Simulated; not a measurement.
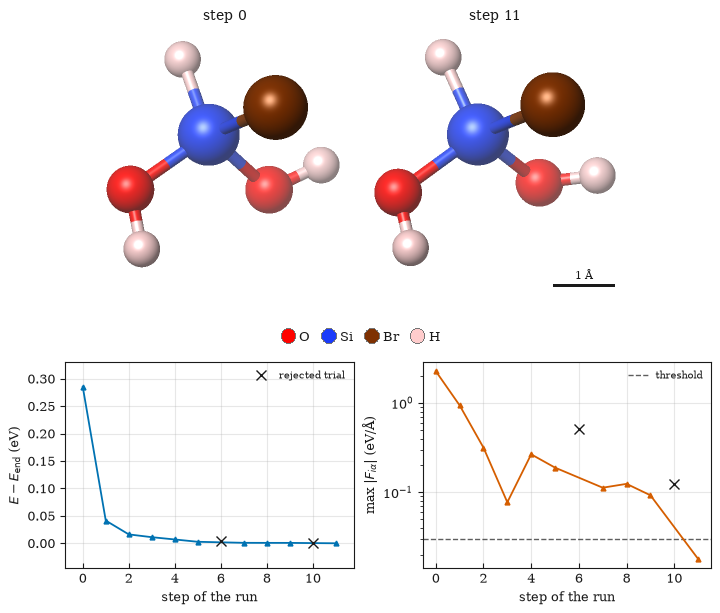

First and last geometry of a relaxation of SiH3O2Br (coarse preliminary run), with the history of the run. A ball-and-stick model, seen from a free direction.

The start comes from a force field.

The calculation used an electronic-structure code, RKS PBE-D4/def2-SVP. Settings: force threshold 0.03 eV/Å; at most 200 steps.

Q: Did the run converge, and what did it change?

A: It converged. The largest move after the best rigid fit is that of an H atom, 0.28 Å. By element the largest moves are H 0.28 Å, O 0.21 Å, Br 0.13 Å, Si 0.08 Å. Among the contacts that change: Br–Si 2.123 → 2.257 Å, O–Si 1.604 → 1.658 Å, H–O 1.013 → 0.974 Å, O–Si 1.648 → 1.668 Å. Among the angles between lasting bonds that change: O–Si–H 109.5° → 105.3°, O–Si–H 111.4° → 114.3°, Br–Si–H 110.9° → 108.2°. Among other motions, groups turn about O–Si by about 35°. Over 9 accepted moves (11 points after the start) the energy falls by 0.285 eV. Largest force component: 2.3 eV/Å at the start, 0.018 eV/Å at the end. The line search rejected the trial steps at points 6, 10 of the run, counted from 0. The run took roughly 27 core-seconds on a shared host.
